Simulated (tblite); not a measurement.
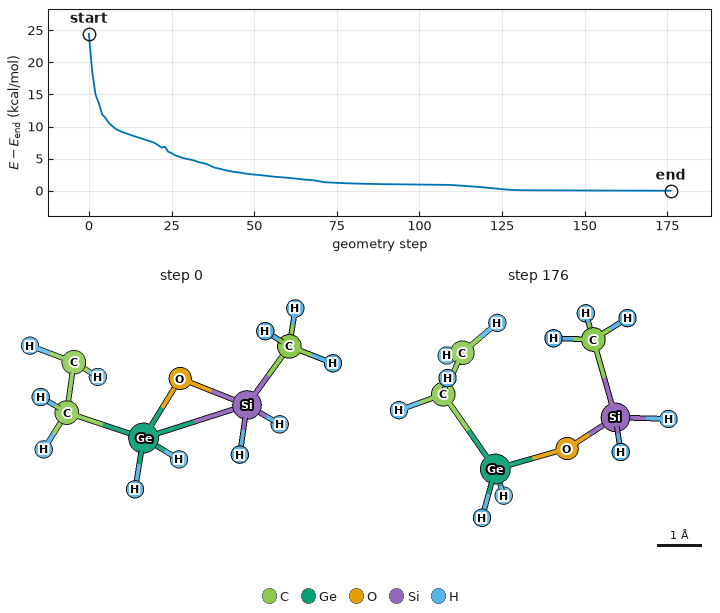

First and last geometry of a relaxation of C₃H₁₁GeOSi (multiplicity 2), with the history of the run. Style: ball-and-stick. Shown at a tilt.

Computed with GFN2-xTB geometry optimisation, gas phase (tblite 0.8.0). 

**Read the history and describe the run.**

It converged. An H atom moves most after the best rigid fit: 2.75 Å. Largest moves by element: H 2.75 Å, O 1.85 Å, C 1.34 Å, Ge 0.75 Å, Si 0.41 Å. Near-neighbour distances that change, for instance: Ge–Si 2.783 → 3.265 Å, C–Ge 1.952 → 2.082 Å, O–Si 1.709 → 1.625 Å, C–C 1.514 → 1.437 Å. Bond angles that change, for instance: Ge–O–Si 105.9° → 151.4°, C–C–H 109.9° → 120.7°, O–Ge–H 110.1° → 100.1°. Among other motions, groups turn about Ge–O by about 125°, O–Si by about 125°. Over 176 geometry steps the energy falls by 24.4 kcal/mol.

```tsv
step	E − E(0), kcal/mol
0	0.00
1	-5.87
2	-9.45
3	-10.79
4	-12.54
5	-13.09
6	-13.86
7	-14.33
8	-14.77
9	-15.05
10	-15.28
19	-16.82
27	-19.07
36	-20.37
45	-21.58
54	-22.16
62	-22.53
71	-23.10
80	-23.32
89	-23.42
97	-23.48
106	-23.52
115	-23.74
124	-24.15
132	-24.38
141	-24.40
150	-24.41
159	-24.43
167	-24.44
176	-24.45
```

Timing: the GFN2-xTB geometry optimisation behind this (17 atoms in its input) took 1.1 s of wall time on one thread of Arm Neoverse V2, with a peak memory of 0.18 GiB. The host was shared, so the time is rough.
